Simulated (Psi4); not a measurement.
## GeNH$_{4}$O (charge +1): single-point calculation

GeNH$_{4}$O, charge +1, computed with PBE0/def2-TZVPD, RKS (Psi4 1.11).

The geometry was optimised with PBE0/def2-TZVPD.

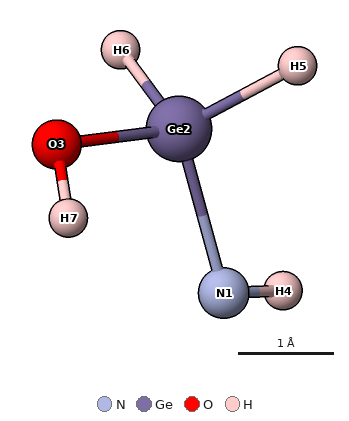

Figure 1. The structure (ball-and-stick view, seen at a tilt; atoms are numbered from 1 in the order of the input). Sticks mark near contacts. Bond lengths as drawn: Ge–H 1.54 Å, Ge–N 1.86 Å, Ge–O 1.77 Å, H–N 1.03 Å and H–O 0.96 Å.

Summary

```csv
quantity,value
outcome,converged
total energy,−2208.580814 hartree
basis functions,167
HOMO,−14.75 eV
LUMO,−12.98 eV
hardware,"1 thread of AMD EPYC (Zen 3), 192 GiB of memory available, shared host"
wall time,23 s
peak memory,0.93 GiB
```

Input file (job.inp)
```
memory 1600 MB

molecule m {
  1 1
  N     -1.181837    -0.630457    -0.703070
  Ge     0.091640     0.358154     0.227295
  O      1.490027    -0.708340     0.452931
  H     -2.075762    -0.128552    -0.725783
  H      0.470652     1.574751    -0.643969
  H     -0.347012     0.755193     1.644425
  H      1.620108    -1.298450    -0.293994
  symmetry c1
}

set {
  basis     def2-TZVPD
  reference rks
}

e, wfn = energy('pbe0', return_wfn=True)
```

Launched with:
```bash
psi4 -n 1 job.inp job.out
```

Log
```
Psi4 1.11 release

   => Loading Basis Set <=

    Name: DEF2-TZVPD
    Role: ORBITAL
    Keyword: BASIS

         ---------------------------------------------------------
                                   SCF
                              RKS Reference
                        1 Threads,   1525 MiB Core
         ---------------------------------------------------------

  ==> Geometry <==

    Molecular point group: c1
    Full point group: C1

    Geometry (in Angstrom), charge = 1, multiplicity = 1:

       Center              X                  Y                   Z               Mass
    ------------   -----------------  -----------------  -----------------  -----------------
         N           -1.308960381923    -0.697404364233    -0.834444081122    14.003074004430
         GE          -0.035483381923     0.291206635767     0.095920918878    73.921177761000
         O            1.362903618077    -0.775287364233     0.321556918878    15.994914619570
         H           -2.202885381923    -0.195499364233    -0.857157081122     1.007825032230
         H            0.343528618077     1.507803635767    -0.775343081122     1.007825032230
         H           -0.474135381923     0.688245635767     1.513050918878     1.007825032230
         H            1.492984618077    -1.365397364233    -0.425368081122     1.007825032230

  Running in c1 symmetry.

  Rotational constants: A =      0.49719  B =      0.22711  C =      0.16687 [cm^-1]
  Rotational constants: A =  14905.33875  B =   6808.54930  C =   5002.55818 [MHz]
  Nuclear repulsion =  203.801086039935512

  Charge       = 1
  Multiplicity = 1
  Electrons    = 50
  Nalpha       = 25
  Nbeta        = 25

  ==> Algorithm <==

  SCF Algorithm Type is DF.
  DIIS enabled.
  MOM disabled.
  Fractional occupation disabled.
  Guess Type is SAD.
  Energy threshold   = 1.00e-06
  Density threshold  = 1.00e-06
  Integral threshold = 1.00e-12

  ==> Primary Basis <==

  Basis Set: DEF2-TZVPD
    Blend: DEF2-TZVPD
    Number of shells: 65
    Number of basis functions: 167
    Number of Cartesian functions: 187
    Spherical Harmonics?: true
    Max angular momentum: 3

  ==> DFT Potential <==

   => LibXC <=

    Version 7.1.2

   => Composite Functional: PBE0 <=

    PBE0 Hyb-GGA Exchange-Correlation Functional

    Deriv               =              1
    GGA                 =           TRUE
    Meta                =          FALSE

    Exchange Hybrid     =           TRUE
    MP2 Hybrid          =          FALSE

   => Exchange Functionals <=

    0.7500   Perdew, Burke & Ernzerhof

   => Exact (HF) Exchange <=

    0.2500               HF

   => Correlation Functionals <=

    1.0000   Perdew, Burke & Ernzerhof

   => LibXC Density Thresholds  <==

    XC_HYB_GGA_XC_PBEH:  1.00E-15

   => Molecular Quadrature <=

    Radial Scheme          =       TREUTLER
    Pruning Scheme         =           NONE
    Nuclear Scheme         =       TREUTLER

    Blocking Scheme        =         OCTREE
    BS radius alpha        =              1
    Pruning alpha          =              1
    Radial Points          =             75
    Spherical Points       =            302
    Total Points           =         153202
    Total Blocks           =           1201
    Max Points             =            256
    Max Functions          =            164
    Weights Tolerance      =       1.00E-15

   => Loading Basis Set <=

    Name: (DEF2-TZVPD AUX)
    Role: JKFIT
    Keyword: DF_BASIS_SCF

  ==> Integral Setup <==

  DFHelper Memory: AOs need 0.110 GiB; user supplied 0.520 GiB.
  SCF_SUBTYPE=INCORE selected. In-core MEM_DF algorithm will be used.
  Using in-core AOs.

  ==> MemDFJK: Density-Fitted J/K Matrices <==

    J tasked:                   Yes
    K tasked:                   Yes
    wK tasked:                   No
    Memory [MiB]:               532
    Algorithm:                 Core
    Schwarz Cutoff:           1E-12
    Mask sparsity (%):       0.7602
    Fitting Condition:        1E-10

   => Auxiliary Basis Set <=

  Basis Set: (DEF2-TZVPD AUX)
    Blend: DEF2-UNIVERSAL-JKFIT
    Number of shells: 134
    Number of basis functions: 492
    Number of Cartesian functions: 637
    Spherical Harmonics?: true
    Max angular momentum: 5

  Cached 100.0% of DFT collocation blocks in 0.597 [GiB].

  Minimum eigenvalue in the overlap matrix is 3.5683048589E-04.
  Reciprocal condition number of the overlap matrix is 4.0956448830E-05.
    Using symmetric orthogonalization.

  ==> Pre-Iterations <==

  SCF Guess: Superposition of Atomic Densities via on-the-fly atomic UHF (no occupation information).

   -------------------------
    Irrep   Nso     Nmo
   -------------------------
     A        167     167
   -------------------------
    Total     167     167
   -------------------------

  ==> Iterations <==

                           Total Energy        Delta E     RMS |[F,P]|

   @DF-RKS iter SAD: -2205.35237454941989   -2.20535e+03   0.00000e+00
   @DF-RKS iter   1: -2207.05524151609870   -1.70287e+00   1.83533e-02 ADIIS/DIIS
   @DF-RKS iter   2: -2201.73107734268297    5.32416e+00   3.78945e-02 ADIIS/DIIS
   @DF-RKS iter   3: -2208.32914985382513   -6.59807e+00   5.02454e-03 ADIIS/DIIS
   @DF-RKS iter   4: -2206.53345022529629    1.79570e+00   1.07509e-02 ADIIS/DIIS
   @DF-RKS iter   5: -2208.54914412723292   -2.01569e+00   1.41579e-03 ADIIS/DIIS
   @DF-RKS iter   6: -2208.53868729780197    1.04568e-02   1.49937e-03 ADIIS/DIIS
   @DF-RKS iter   7: -2208.57950002980715   -4.08127e-02   3.03461e-04 ADIIS/DIIS
   @DF-RKS iter   8: -2208.58069000590103   -1.18998e-03   9.08133e-05 DIIS
   @DF-RKS iter   9: -2208.58076676143082   -7.67555e-05   5.34416e-05 DIIS
   @DF-RKS iter  10: -2208.58081276673556   -4.60053e-05   4.78621e-06 DIIS
   @DF-RKS iter  11: -2208.58081361741324   -8.50678e-07   1.90810e-06 DIIS
   @DF-RKS iter  12: -2208.58081393354951   -3.16136e-07   1.14567e-06 DIIS
   @DF-RKS iter  13: -2208.58081406006295   -1.26513e-07   4.78053e-07 DIIS
  Energy and wave function converged.

  ==> Post-Iterations <==

   Electrons on quadrature grid:
      Ntotal   =   50.0000055392 ; deviation = 5.539e-06

    Orbital Energies [Eh]
    ---------------------

    Doubly Occupied:

       1A   -399.375882     2A    -50.191750     3A    -44.673021
       4A    -44.672444     5A    -44.671880     6A    -19.431662
       7A    -14.750043     8A     -6.561850     9A     -4.718063
      10A     -4.716329    11A     -4.715281    12A     -1.518269
      13A     -1.515667    14A     -1.513430    15A     -1.511264
      16A     -1.510718    17A     -1.231600    18A     -1.133166
      19A     -0.828247    20A     -0.731901    21A     -0.690720
      22A     -0.634611    23A     -0.593428    24A     -0.587489
      25A     -0.542003

    Virtual:

      26A     -0.476882    27A     -0.204655    28A     -0.192311
      29A     -0.175204    30A     -0.141071    31A     -0.115065
      32A     -0.102842    33A     -0.083539    34A     -0.065471
      35A     -0.061582    36A     -0.045856    37A     -0.033924
      38A     -0.018190    39A     -0.006831    40A      0.003063
      41A      0.015895    42A      0.021386    43A      0.028599
      44A      0.035245    45A      0.046576    46A      0.065427
      47A      0.073557    48A      0.080535    49A      0.100050
      50A      0.122620    51A      0.136026    52A      0.142820
      53A      0.153054    54A      0.172974    55A      0.186998
      56A      0.189401    57A      0.214444    58A      0.232002
      59A      0.234987    60A      0.256471    61A      0.263984
      62A      0.273711    63A      0.285359    64A      0.289228
      65A      0.300723    66A      0.307395    67A      0.328424
      68A      0.345374    69A      0.362430    70A      0.377612
      71A      0.386915    72A      0.425004    73A      0.428547
      74A      0.451895    75A      0.465914    76A      0.481297
      77A      0.503770    78A      0.526485    79A      0.555157
      80A      0.615170    81A      0.637937    82A      0.644579
      83A      0.664151    84A      0.706951    85A      0.764420
      86A      0.797370    87A      0.833392    88A      0.873604
      89A      0.906815    90A      0.909737    91A      0.916549
      92A      0.958619    93A      0.971112    94A      0.995895
      95A      1.022271    96A      1.042452    97A      1.063425
      98A      1.115320    99A      1.159633   100A      1.210191
     101A      1.329054   102A      1.355980   103A      1.416797
     104A      1.448161   105A      1.525729   106A      1.615911
     107A      1.628424   108A      1.659752   109A      1.693569
     110A      1.710039   111A      1.768650   112A      1.831327
     113A      1.874040   114A      1.953870   115A      1.983182
     116A      2.018659   117A      2.034444   118A      2.107314
     119A      2.158129   120A      2.246082   121A      2.297732
     122A      2.387427   123A      2.398774   124A      2.515769
     125A      2.543906   126A      2.576173   127A      2.607627
     128A      2.624457   129A      2.660342   130A      2.710183
     131A      2.728774   132A      2.798302   133A      2.806858
     134A      2.891319   135A      2.947888   136A      3.339922
     137A      3.625268   138A      3.690406   139A      3.719182
     140A      3.806650   141A      3.858468   142A      3.951829
     143A      4.072990   144A      4.176454   145A      4.409918
     146A      4.413834   147A      4.487912   148A      4.535925
     149A      4.631441   150A      4.665432   151A      4.842904
     152A      4.969058   153A      5.016468   154A      5.129248
     155A      5.188212   156A      5.241524   157A      5.277860
     158A      5.313222   159A      5.873187   160A      6.068350
     161A      6.289264   162A      6.380295   163A      6.400154
     164A      6.780445   165A      6.920097   166A     31.703232
     167A     43.678465

    Final Occupation by Irrep:
              A
    DOCC [    25 ]
    NA   [    25 ]
    NB   [    25 ]

  @DF-RKS Final Energy: -2208.58081406006295

   => Energetics <=

    Nuclear Repulsion Energy =            203.8010860399355124
    One-Electron Energy =               -3468.2496629901911547
    Two-Electron Energy =                1127.8090249691235840
    DFT Exchange-Correlation Energy =     -71.9412620789303219
    Empirical Dispersion Energy =           0.0000000000000000
    VV10 Nonlocal Energy =                  0.0000000000000000
    Total Energy =                      -2208.5808140600624938

Computation Completed

Properties will be evaluated at   0.000000,   0.000000,   0.000000 [a0]

Properties computed using the SCF density matrix

 Multipole Moments:

 ------------------------------------------------------------------------------------
     Multipole            Electronic (a.u.)      Nuclear  (a.u.)        Total (a.u.)
 ------------------------------------------------------------------------------------

 L = 1.  Multiply by 2.5417464519 to convert [e a0] to [Debye]
 Dipole X            :         -0.8064937           -0.4449728           -1.2514666
 Dipole Y            :          2.6847657           -2.1360795            0.5486863
 Dipole Z            :          0.7659085           -1.4059584           -0.6400499
 Magnitude           :                                                    1.5089364

 ------------------------------------------------------------------------------------

	total time  =         20 seconds =       0.33 minutes

    Psi4 run time: 0:00:20.21
```

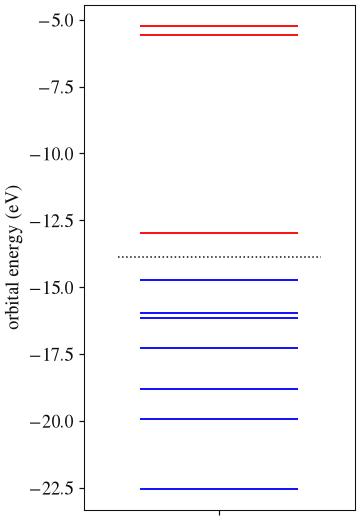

Figure 2. Orbital energies near the frontier; the dotted line parts filled from empty levels, and levels within 0.02 eV of each other stand side by side. Highest filled −14.75 eV, lowest empty −12.98 eV, 1.77 eV apart.
